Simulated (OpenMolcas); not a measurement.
**A workflow on PH2 (SMILES [PH2])**

Wanted: a series of 9 runs (ROHF/pcseg-0, CASSCF(7,6)/pcseg-0, CASPT2(7,6)/pcseg-0, CASPT2[IPEA 0](7,6)/pcseg-0, SC-NEVPT2(7,6)/pcseg-0, PC-NEVPT2(7,6)/pcseg-0, MC-PDFT[tPBE](7,6)/pcseg-0, MRCI(7,6)/pcseg-0, and more) of PH2. 

Program for the calculation: OpenMolcas 26.06.

## 1. The system as given

PH2 has 3 atoms, charge 0, and is taken as a doublet. As SMILES, `[PH2]`. The P1–H3 distance was set to 1.780 Å, away from the relaxed value.

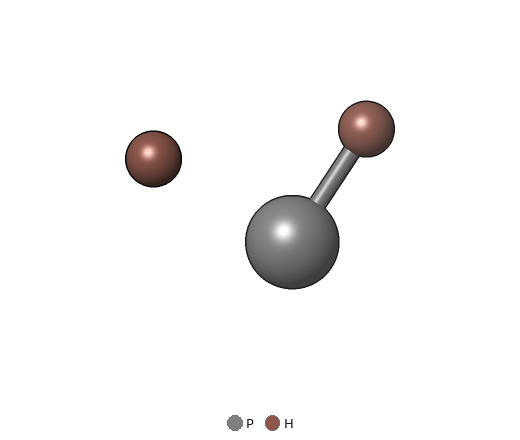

The structure, seen from a chosen angle (phosphorus grey, hydrogen brown).

## 2. A single-point energy at ROHF/pcseg-0 (run 1)

step1.inp reads:

```
* H2P Hartree-Fock
>>> EXPORT MOLCAS_PRINT=2
&GATEWAY
BasLib
$CurrDir
BasisSet
P.pcseg-0....
P1 0.817251 -0.201184 0.431502 angstrom
End of Basis
BasisSet
H.pcseg-0....
H2 0.406161 1.159676 0.350042 angstrom
H3 -0.640370 -0.742120 -0.434970 angstrom
End of Basis
&SEWARD
&SCF
UHF
Spin
2
PrOrbitals
1 1
&RASSCF
FileOrb
$Project.UnaOrb
Spin
2
Nactel
1 0 0
Inactive
8
Ras2
1
OutOrbitals
Canonical
OrbListing
Nothing
```

The basis set pcseg-0 is read from a file made from the Basis Set Exchange's data (not shown).

On the command line:

```bash
export MOLCAS_MEM=1860
pymolcas step1.inp > step1.log
```

The log of the run:

```text
--- Start Module: gateway ---
[...]
--- Stop Module: gateway /rc=_RC_ALL_IS_WELL_ ---
[...]
      Basis functions           17
[...]
--- Start Module: scf ---
[...]
       Convergence after  13 Iterations
[...]
::    Total SCF energy                               -341.3835908403
[...]
      Total spin, S                                     0.5277540539
[...]
--- Stop Module: scf /rc=_RC_ALL_IS_WELL_ ---
[...]
--- Start Module: rasscf ---
[...]
      Number of active orbitals                  1
[...]
      Spin quantum number                      0.5
[...]
      Active orbitals                            1
[...]
      Number of CSFs                             1
[...]
      Number of root(s) required                 1
[...]
      Convergence after  7 iterations
[...]
      printout of CI-coefficients larger than  0.05 for root  1
      energy=    -341.381147
      conf/sym  1     Coeff  Weight
             1  u   1.00000 1.00000
      Natural orbitals and occupation numbers for root  1
      sym 1:   1.000000
      ************************************************************************************************************************
      *                                                    Final results                                                     *
[...]
::    RASSCF root number  1 Total energy:   -341.38114670
[...]
      Total electronic charge=   17.000000
      Total            charge=   -0.000000
[...]
      Dipole Moment (debye):
      Origin of the operator (angstrom)=    0.7602   -0.1761    0.4025
                   X= -4.7140E-01               Y=  9.1639E-01               Z= -1.6274E-01           Total=  1.0433E+00
      Quadrupole Moment (debye*angstrom):
[...]
--- Stop Module: rasscf /rc=_RC_ALL_IS_WELL_ ---
[...]
```

It took 6.3 s on 1 thread of AMD EPYC 7R43 (Zen 3), shared host; peak memory 0.36 GiB.

## 3. The energy at CASSCF(7,6)/pcseg-0 (run 2)

step2.inp reads:

```
&GATEWAY
BasLib=$CurrDir
BasisSet
P.pcseg-0....
P1 0.817251 -0.201184 0.431502 angstrom
End of Basis
BasisSet
H.pcseg-0....
H2 0.406161 1.159676 0.350042 angstrom
H3 -0.640370 -0.742120 -0.434970 angstrom
End of Basis
&SEWARD
&RASSCF
FileOrb=$CurrDir/step1.RasOrb
Spin=2
Nactel=7 0 0
Inactive=5
Ras2=6
OrbListing=Nothing
```

The basis set pcseg-0 is read from a file made from the Basis Set Exchange's data (not shown).

On the command line:

```bash
export MOLCAS_MEM=1860
pymolcas step2.inp > step2.log
```

The log of the run:

```text
--- Start Module: gateway ---
[...]
--- Stop Module: gateway /rc=_RC_ALL_IS_WELL_ ---
--- Start Module: seward ---
[...]
      Basis functions           17
--- Stop Module: seward /rc=_RC_ALL_IS_WELL_ ---
[...]
--- Start Module: rasscf ---
[...]
      Number of active orbitals                  6
[...]
      Spin quantum number                      0.5
[...]
      Active orbitals                            6
[...]
      Number of CSFs                           210
[...]
      Number of root(s) required                 1
[...]
      Convergence after 11 iterations
[...]
      printout of CI-coefficients larger than  0.05 for root  1
      energy=    -341.431906
      conf/sym  111111     Coeff  Weight
             1  222u00   0.96991 0.94073
             5  22udu0  -0.05815 0.00338
            32  220u20   0.18657 0.03481
            61  202u02   0.11350 0.01288
      Natural orbitals and occupation numbers for root  1
      sym 1:   1.995218   1.969603   1.922269   1.000000   0.080096   0.032814
      ************************************************************************************************************************
      *                                                    Final results                                                     *
[...]
::    RASSCF root number  1 Total energy:   -341.43190568
[...]
      Total electronic charge=   17.000000
      Total            charge=   -0.000000
[...]
      Dipole Moment (debye):
      Origin of the operator (angstrom)=    0.7602   -0.1761    0.4025
                   X= -5.5120E-01               Y=  9.1914E-01               Z= -2.0670E-01           Total=  1.0915E+00
      Quadrupole Moment (debye*angstrom):
[...]
--- Stop Module: rasscf /rc=_RC_ALL_IS_WELL_ ---
[...]
```

It took 4.8 s on 1 thread of AMD EPYC 7R43 (Zen 3), shared host; peak memory 0.36 GiB.

Run 3 isn't shown in full; the table further down has it.

## 4. The energy at CASPT2[IPEA 0](7,6)/pcseg-0 (run 4)

step4.input reads:

```
&GATEWAY
  BasLib = $CurrDir
  BasisSet
  P.pcseg-0....
  P1 0.817251 -0.201184 0.431502 angstrom
  End of Basis
  BasisSet
  H.pcseg-0....
  H2 0.406161 1.159676 0.350042 angstrom
  H3 -0.640370 -0.742120 -0.434970 angstrom
  End of Basis

&SEWARD

&RASSCF
  FileOrb = $CurrDir/step2.RasOrb
  Spin = 2
  Nactel = 7 0 0
  Inactive = 5
  Ras2 = 6
  OrbListing = Nothing

&CASPT2
  IPEA = 0
  Imaginary = 0.1
  Frozen = 5
```

The basis set pcseg-0 is read from a file made from the Basis Set Exchange's data (not shown).

On the command line:

```bash
export MOLCAS_MEM=1860
pymolcas step4.input > step4.log
```

The log of the run:

```text
--- Start Module: gateway ---
[...]
--- Stop Module: gateway /rc=_RC_ALL_IS_WELL_ ---
[...]
      Basis functions           17
[...]
--- Start Module: rasscf ---
[...]
      Number of active orbitals                  6
[...]
      Spin quantum number                      0.5
[...]
      Active orbitals                            6
[...]
      Number of CSFs                           210
[...]
      Number of root(s) required                 1
[...]
      Convergence after  6 iterations
[...]
      printout of CI-coefficients larger than  0.05 for root  1
      energy=    -341.431906
      conf/sym  111111     Coeff  Weight
             1  222u00  -0.96992 0.94074
             5  22udu0   0.05815 0.00338
            32  220u20  -0.18657 0.03481
            61  202u02  -0.11350 0.01288
      Natural orbitals and occupation numbers for root  1
      sym 1:   1.995219   1.969607   1.922269   1.000000   0.080095   0.032810
      ************************************************************************************************************************
      *                                                    Final results                                                     *
[...]
::    RASSCF root number  1 Total energy:   -341.43190568
[...]
      Total electronic charge=   17.000000
      Total            charge=   -0.000000
[...]
      Dipole Moment (debye):
      Origin of the operator (angstrom)=    0.7602   -0.1761    0.4025
                   X= -5.5122E-01               Y=  9.1920E-01               Z= -2.0670E-01           Total=  1.0916E+00
      Quadrupole Moment (debye*angstrom):
[...]
--- Stop Module: rasscf /rc=_RC_ALL_IS_WELL_ ---
[...]
--- Start Module: caspt2 ---
[...]
 ###    WARNING: User changed nr of frozen orbitals.                         ###
 ###############################################################################
[...]
      E2 (Variational):          -0.0212885031
      Total energy:            -341.4531941799
[...]
      Reference weight:           0.99056
[...]
::    CASPT2 Root  1     Total energy:   -341.45319418
[...]
--- Stop Module: caspt2 /rc=_RC_ALL_IS_WELL_ ---
[...]
```

Wall time 5.1 s (1 thread of AMD EPYC 7R43 (Zen 3), shared host); peak memory 0.37 GiB.

Runs 5 to 8 aren't shown in full; the table further down has their settings and results.

## 5. The energy at MRACPF(7,6)/pcseg-0 (run 9)

step9.inp reads:

```
&GATEWAY
BasLib=$CurrDir
BasisSet
P.pcseg-0....
P1 0.817251 -0.201184 0.431502 angstrom
End of Basis
BasisSet
H.pcseg-0....
H2 0.406161 1.159676 0.350042 angstrom
H3 -0.640370 -0.742120 -0.434970 angstrom
End of Basis
&SEWARD
&RASSCF
FileOrb=$CurrDir/step2.RasOrb
Spin=2
Nactel=7 0 0
Inactive=5
Ras2=6
OrbListing=Nothing
&MOTRA
LumOrb
Frozen=5
&GUGA
Electrons=7
Spin=2
Inactive=0
Active=6
CIAll=1
&MRCI
ACPF
```

The basis set pcseg-0 is read from a file made from the Basis Set Exchange's data (not shown).

On the command line:

```bash
export MOLCAS_MEM=1860
pymolcas step9.inp > step9.log
```

The log of the run:

```text
--- Start Module: gateway ---
[...]
--- Stop Module: gateway /rc=_RC_ALL_IS_WELL_ ---
[...]
      Basis functions           17
[...]
      Number of active orbitals                  6
[...]
      Spin quantum number                      0.5
[...]
      Active orbitals                            6
[...]
      Number of CSFs                           210
[...]
      Number of root(s) required                 1
[...]
      Convergence after  6 iterations
[...]
      printout of CI-coefficients larger than  0.05 for root  1
      energy=    -341.431906
      conf/sym  111111     Coeff  Weight
             1  222u00  -0.96992 0.94074
             5  22udu0   0.05815 0.00338
            32  220u20  -0.18657 0.03481
            61  202u02  -0.11350 0.01288
      Natural orbitals and occupation numbers for root  1
      sym 1:   1.995219   1.969607   1.922269   1.000000   0.080095   0.032810
      ************************************************************************************************************************
      *                                                    Final results                                                     *
[...]
::    RASSCF root number  1 Total energy:   -341.43190568
[...]
      Dipole Moment (debye):
      Origin of the operator (angstrom)=    0.7602   -0.1761    0.4025
                   X= -5.5122E-01               Y=  9.1920E-01               Z= -2.0670E-01           Total=  1.0916E+00
      Quadrupole Moment (debye*angstrom):
[...]
      *** WARNING: Default frozen orbitals is overwritten by user input.
      *** Default values:   5
[...]
--- Start Module: guga ---
[...]
--- Stop Module: guga /rc=_RC_ALL_IS_WELL_ ---
--- Start Module: mrci ---
[...]
       USE THE DEFAULT ACPF G-VALUE GFAC=  0.28571428571428570
[...]
    MR ACPF CALCULATION.
[...]
            REFERENCE CI ENERGY:  -341.43190568
[...]
        ACPF CORRELATION ENERGY:    -0.02571932
                    ACPF ENERGY:  -341.45762499
[...]
      Total electronic charge=   17.000000
      Total            charge=    0.000000
[...]
  ACPF State   1     Total energy:   -341.45762499
[...]
--- Stop Module: mrci /rc=_RC_ALL_IS_WELL_ ---
[...]
```

Wall time 5.7 s (1 thread of AMD EPYC 7R43 (Zen 3), shared host); peak memory 0.37 GiB.

## 6. The series

```csv
run,level,active rule,inactive,energy (Eh),dipole moment (D) of the reference,wall time
1,ROHF/pcseg-0,–,–,-341.381147,1.04,6.3 s
2,"CASSCF(7,6)/pcseg-0",full valence,5,-341.431906,1.09,4.8 s
3,"CASPT2(7,6)/pcseg-0",full valence,5,-341.452621,1.09,4.5 s
4,"CASPT2[IPEA 0](7,6)/pcseg-0",full valence,5,-341.453194,1.09,5.1 s
5,"SC-NEVPT2(7,6)/pcseg-0",full valence,5,-341.451024,1.09,5.1 s
6,"PC-NEVPT2(7,6)/pcseg-0",full valence,5,-341.451313,1.09,5.7 s
7,"MC-PDFT[tPBE](7,6)/pcseg-0",full valence,5,-341.889923,1.09,5.7 s
8,"MRCI(7,6)/pcseg-0",full valence,5,-341.457372,1.09,6.3 s
9,"MRACPF(7,6)/pcseg-0",full valence,5,-341.457625,1.09,5.7 s
```

## 7. Summary of results

```
                                                  quantity          value
                  run 9, MRACPF(7,6)/pcseg-0: total energy  -341.45762 Eh
run 9, MRACPF(7,6)/pcseg-0: dipole moment (CASSCF density)         1.09 D
```

Below the ROHF energy at the same shape and in the same basis (pcseg-0): CASSCF(7,6) -50.8 mEh; CASPT2(7,6) -71.5 mEh; CASPT2[IPEA 0](7,6) -72.0 mEh; SC-NEVPT2(7,6) -69.9 mEh; PC-NEVPT2(7,6) -70.2 mEh; MRCI(7,6) -76.2 mEh. Active-space methods hold only the correlation inside their space unless a perturbation or CI step follows. All runs together took 49 s, the longest 6.3 s.
